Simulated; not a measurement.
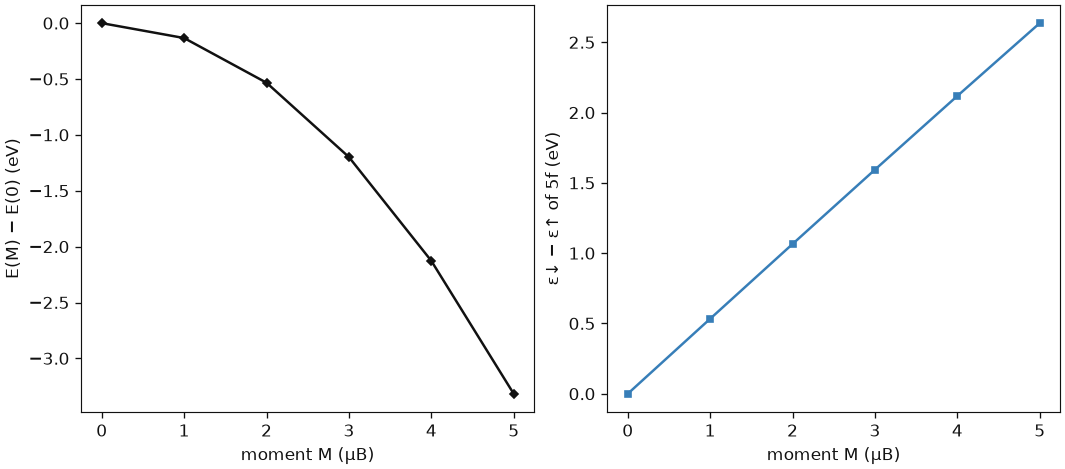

For Bk in [Rn] 5f9 7s2, the spin moment of the 5f shell is fixed at a series of values. Theory: scalar-relativistic Kohn-Sham, BLYP, spin-polarised, spherical densities, finite nucleus (computed with the in-house radial solver). The plot shows the energy and the exchange splitting.

What is the spin-polarisation energy, and which exchange integral follows?

The energy falls with the moment, to −3.32 eV at M = 5 μB, the largest moment run, in line with Hund's first rule (at fractional spins the functional's fractional-spin error adds to the fall). A fit E = −I M²/4 gives an exchange integral I of about 0.53 eV, and the exchange splitting grows nearly in proportion to M, to 2.64 eV (0.53 eV per μB).

Cost: 6 timed runs behind this needed 0.49 to 0.51 s of wall time each (median 0.51 s), on one thread (processor not recorded).
